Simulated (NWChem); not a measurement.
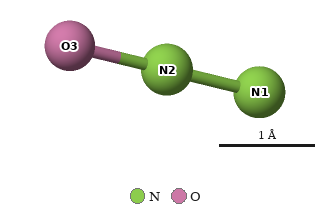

Figure 1. The structure as given in the input (ball-and-stick view, seen at a tilt; atoms are numbered from 1 in the order of the input).

## N2O: single-point calculation

- system: N2O
- method: MP2/def2-SVP, RHF (NWChem 7.3.0)

The input
```
start nw
title "N2O"
memory 2200 mb
charge 0
geometry noautosym nocenter noautoz
  N       -6.012830      -0.768850       0.592530
  N       -4.927480      -0.809540       0.858510
  O       -3.787620      -0.852190       1.137960
end
basis spherical bse
  * library def2-SVP
end
scf
  thresh 1e-08
  maxiter 80
  noprint "final vectors analysis"
end
mp2
  freeze core 3
  tight
end
task mp2 energy
```

Machine: 1 thread of Intel Xeon (Sapphire Rapids), 16 GiB of memory available, shared host.

Launch command:
```bash
nwchem nw.nw > nw.out
```

Log
```
Northwest Computational Chemistry Package (NWChem) 7.3.0
             --------------------------------------------------------

           Job information
           ---------------

    nwchem branch   = 7.3.0
    use scalapack   = T
    input           = nw.nw
    prefix          = nw.
    data base       = ./nw.db
    status          = startup
    nproc           =        1

           Memory information
           ------------------

    heap     =     72089594 doubles =      550.0 Mbytes
    stack    =     72089599 doubles =      550.0 Mbytes
    global   =    144179200 doubles =     1100.0 Mbytes (distinct from heap & stack)
    total    =    288358393 doubles =     2200.0 Mbytes
    verify   = yes
    hardfail = no

           Directory information
           ---------------------

  0 permanent = .
  0 scratch   = .

                                NWChem Input Module
                                -------------------

                                        N2O
                                        ---

 Scaling coordinates for geometry "geometry" by  1.889725989
 (inverse scale =  0.529177249)

                             Geometry "geometry" -> ""
                             -------------------------

 Output coordinates in angstroms (scale by  1.889725989 to convert to a.u.)

  No.       Tag          Charge          X              Y              Z
 ---- ---------------- ---------- -------------- -------------- --------------
    1 N                    7.0000    -6.01283000    -0.76885000     0.59253000
    2 N                    7.0000    -4.92748000    -0.80954000     0.85851000
    3 O                    8.0000    -3.78762000    -0.85219000     1.13796000

      Atomic Mass
      -----------

      N                 14.003070
      O                 15.994910

 Effective nuclear repulsion energy (a.u.)      61.3480212634

            Nuclear Dipole moment (a.u.)
            ----------------------------
        X                 Y               Z
 ---------------- ---------------- ----------------
  -201.9798285018   -33.7623169435    36.3979366770

            XYZ format geometry
            -------------------
     3
 geometry
 N                    -6.01283000    -0.76885000     0.59253000
 N                    -4.92748000    -0.80954000     0.85851000
 O                    -3.78762000    -0.85219000     1.13796000

 ==============================================================================
                                internuclear distances
 ------------------------------------------------------------------------------
       center one      |      center two      | atomic units |  angstroms
 ------------------------------------------------------------------------------
    2 N                |   1 N                |     2.11310  |     1.11821
    3 O                |   2 N                |     2.21928  |     1.17439
 ------------------------------------------------------------------------------
                         number of included internuclear distances:          2
 ==============================================================================

 ==============================================================================
                                 internuclear angles
 ------------------------------------------------------------------------------
        center 1       |       center 2       |       center 3       |  degrees
 ------------------------------------------------------------------------------
    1 N                |   2 N                |   3 O                |   179.99
 ------------------------------------------------------------------------------
                            number of included internuclear angles:          1
 ==============================================================================

 Summary of "ao basis" -> "" (spherical)
 ------------------------------------------------------------------------------
       Tag                 Description            Shells   Functions and Types
 ---------------- ------------------------------  ------  ---------------------
 *                          def2-SVP                  on all atoms

                      Basis "ao basis" -> "ao basis" (spherical)
                      -----
  [basis functions not shown]

 Summary of "ao basis" -> "ao basis" (spherical)
 ------------------------------------------------------------------------------
       Tag                 Description            Shells   Functions and Types
 ---------------- ------------------------------  ------  ---------------------
 N                          def2-SVP                 6       14   3s2p1d
 O                          def2-SVP                 6       14   3s2p1d

                                 NWChem SCF Module
                                 -----------------

                                        N2O

  ao basis        = "ao basis"
  functions       =    42
  atoms           =     3
  closed shells   =    11
  open shells     =     0
  charge          =   0.00
  wavefunction    = RHF
  input vectors   = atomic
  output vectors  = ./nw.movecs
  use symmetry    = F
  symmetry adapt  = F

 Summary of "ao basis" -> "ao basis" (spherical)
 ------------------------------------------------------------------------------
       Tag                 Description            Shells   Functions and Types
 ---------------- ------------------------------  ------  ---------------------
 N                          def2-SVP                 6       14   3s2p1d
 O                          def2-SVP                 6       14   3s2p1d

 Forming initial guess at       0.0s

      Superposition of Atomic Density Guess
      -------------------------------------

 Sum of atomic energies:        -183.17951705

      Non-variational initial energy
      ------------------------------

 Total energy =    -184.390230
 1-e energy   =    -371.941910
 2-e energy   =     126.203658
 HOMO         =      -0.366707
 LUMO         =       0.085692

 Starting SCF solution at       0.1s

 ----------------------------------------------
         Quadratically convergent ROHF

 Convergence threshold     :          1.000E-08
 Maximum no. of iterations :           80
 Final Fock-matrix accuracy:          1.000E-10
 ----------------------------------------------

              iter       energy          gnorm     gmax       time
             ----- ------------------- --------- --------- --------
                 1     -183.4423900794  1.36D+00  3.87D-01      0.1
                 2     -183.5240316386  2.77D-01  8.38D-02      0.2
                 3     -183.5299939646  1.34D-02  3.73D-03      0.4
                 4     -183.5300159796  1.73D-04  4.32D-05      0.6
                 5     -183.5300159816  6.24D-09  2.87D-09      0.9

       Final RHF  results
       ------------------

         Total SCF energy =   -183.530015981559
      One-electron energy =   -371.200719082981
      Two-electron energy =    126.322681838012
 Nuclear repulsion energy =     61.348021263410

        Time for solution =      0.9s

             Final eigenvalues
             -----------------

              1
    1  -20.6491
    2  -15.8477
    3  -15.6986
    4   -1.6123
    5   -1.4262
    6   -0.8186
    7   -0.7745
    8   -0.7745
    9   -0.6928
   10   -0.4917
   11   -0.4917
   12    0.1592
   13    0.1592
   14    0.3365
   15    0.6052
   16    0.8073
   17    0.8239
   18    0.8498
   19    0.8498
   20    1.0249
   21    1.0249

 center of mass
 --------------
 x =  -9.18129669 y =  -1.53463597 z =   1.65435474

 moments of inertia (a.u.)
 ------------------
           8.138820003088           4.957564337111         -32.446563767750
           4.957564337111         140.325775957013           1.215175100172
         -32.446563767750           1.215175100172         132.558293331348

  Mulliken analysis of the total density
  --------------------------------------

    Atom       Charge   Shell Charges
 -----------   ------   -------------------------------------------------------
    1 N    7     7.15   1.99  1.08  0.80  2.15  1.07  0.06
    2 N    7     6.48   1.99  1.05  0.16  2.32  0.84  0.12
    3 O    8     8.36   1.99  1.10  0.80  2.77  1.67  0.03

       Multipole analysis of the density wrt the origin
       ------------------------------------------------

     L   x y z        total         open         nuclear
     -   - - -        -----         ----         -------
     0   0 0 0     -0.000000      0.000000     22.000000

     1   1 0 0     -0.238966      0.000000   -201.979829
     1   0 1 0      0.008913      0.000000    -33.762317
     1   0 0 1     -0.058623      0.000000     36.397937

     2   2 0 0    -10.246928      0.000000   1920.546271
     2   1 1 0      0.409197      0.000000    307.489602
     2   1 0 1     -0.670653      0.000000   -317.941824
     2   0 2 0    -11.347919      0.000000     51.906204
     2   0 1 1      0.135179      0.000000    -56.465737
     2   0 0 2    -11.709291      0.000000     64.195388

                   NWChem MP2 Semi-direct Energy/Gradient Module
                   ---------------------------------------------

                                        N2O

  Basis functions       =     42
  Molecular orbitals    =     42
  Frozen core           =      3
  Frozen virtuals       =      0
  Active alpha occupied =      8
  Active beta occupied  =      8
  Active alpha virtual  =     31
  Active beta virtual   =     31
  Use MO symmetry       = F
  Use skeleton AO sym   = F

  AO/Fock/Back tols     =   1.0D-11  1.0D-11  1.0D-11

 GA uses MA = F    GA memory limited = T

 Available:
  local mem=  1.26D+08
 global mem=  1.44D+08
 local disk=  0.00D+00
   1 passes of   8:        3145728                       9922                    763643.
   1 passes of   8: M    126155004           G      144175672           F     123009276.

 Semi-direct pass number   1 of   1  for RHF alpha+beta  at        1.0s
 Done moints_semi at        1.1s
 Done maket at        1.1s
 Done multipass loop at        1.1s

          -------------------------------------------
          SCF energy                -183.530015981559
          Correlation energy          -0.524153929097
          Singlet pairs               -0.302644109459
          Triplet pairs               -0.221509819638
          Total MP2 energy          -184.054169910656
          -------------------------------------------

          ---------------------------------------------------
                    Spin Component Scaled (SCS) MP2
          Same spin pairs                     -0.147673213092
          Same spin scaling factor             0.333333333333
          Opposite spin pairs                 -0.376480716005
          Opposite spin scaling fact.          1.200000000000
          SCS-MP2 correlation energy          -0.501001263570
          Total SCS-MP2 energy              -184.031017245129
          ---------------------------------------------------

 -----------------------
 Task  times  cpu:        1.1s     wall:        1.1s
 Total times  cpu:        1.1s     wall:        1.1s
```

Summary

| quantity | value |
| --- | --- |
| outcome | converged |
| total energy | −184.054170 hartree |
| SCF energy | −183.530016 hartree |
| correlation energy | −0.524154 hartree |
| basis functions | 42 |
| wall time | 1.8 s |
| peak memory | 0.1 GiB |
